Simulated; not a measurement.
# Hf/ZnO/Hf, plane by plane

A film of ZnO between Hf on both sides, with empty space beyond the electrodes. The atoms were relaxed with PBE.

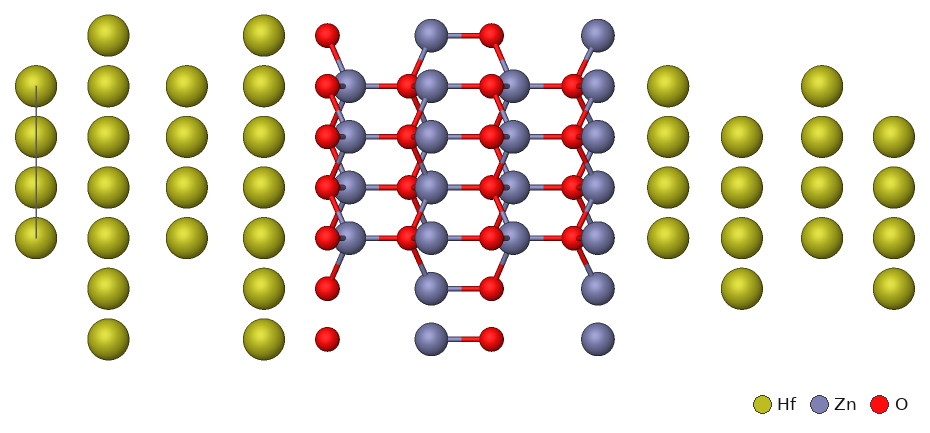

ZnO has the wurtzite structure here. Left to right the picture shows four planes of Hf, eight planes that each hold Zn or O, and four planes of Hf. From its first to its last plane the ZnO film measures 8.79 Å. Next to it the electrodes' nearest planes stand 2.06 Å away on the left and 2.28 Å on the right. To share one net in the plane, the materials are stretched (+) or compressed (−) along the interface: Hf by +2.8 %.

```
plane  atoms  distance to the next (Å)
    1   1 Hf                      2.35
    2   1 Hf                      2.55
    3   1 Hf                      2.51
    4   1 Hf                      2.06
    5    1 O                      0.71
    6   1 Zn                      1.94
    7    1 O                      0.73
    8   1 Zn                      1.95
    9    1 O                      0.71
   10   1 Zn                      1.96
   11    1 O                      0.79
   12   1 Zn                      2.28
   13   1 Hf                      2.39
   14   1 Hf                      2.61
   15   1 Hf                      2.33
   16   1 Hf
```

Cost of the run (relaxation of atoms, PBE, Hf2ZnO, 16 atoms, k-mesh 8×8×1, cutoff 420 eV): 2 min of wall time on 4 threads of Arm Neoverse V2, shared host.
